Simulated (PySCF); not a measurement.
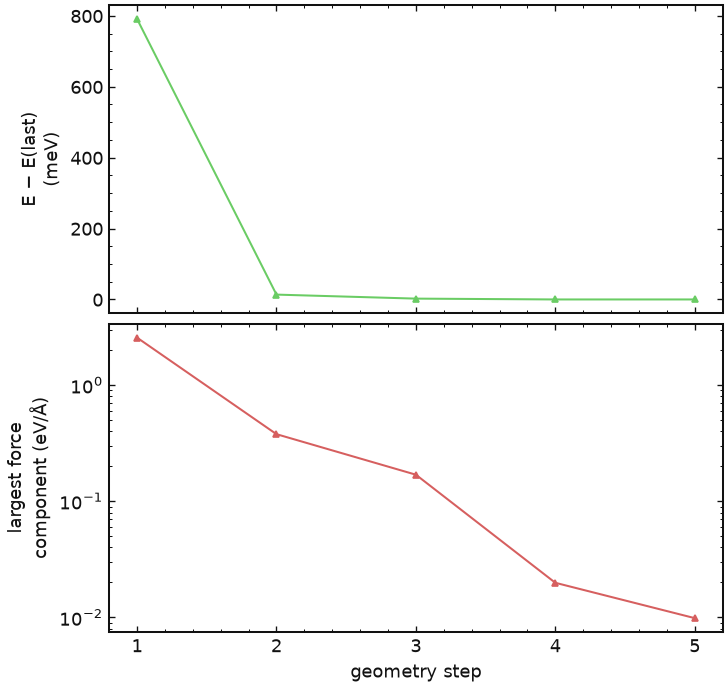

History of a geometry optimisation. SbF5 molecule; RKS-based PBE, Sb def2-SVP with ECP28, F def2-SVP; non-relativistic Hamiltonian with scalar-relativistic core potentials; density fitting in PySCF. The start has point group C4v, which is kept. A held symmetry can leave a saddle point.

The optimisation met its thresholds at geometry 5, counting the start as the first. The energy fell by about 790 meV from the first step to the last. The largest force component goes from about 2.6 eV/Å at the start to 0.01 eV/Å at the end.

The PySCF run behind this (6 atoms in its input) needed 5.8 s on 4 threads (processor not recorded).
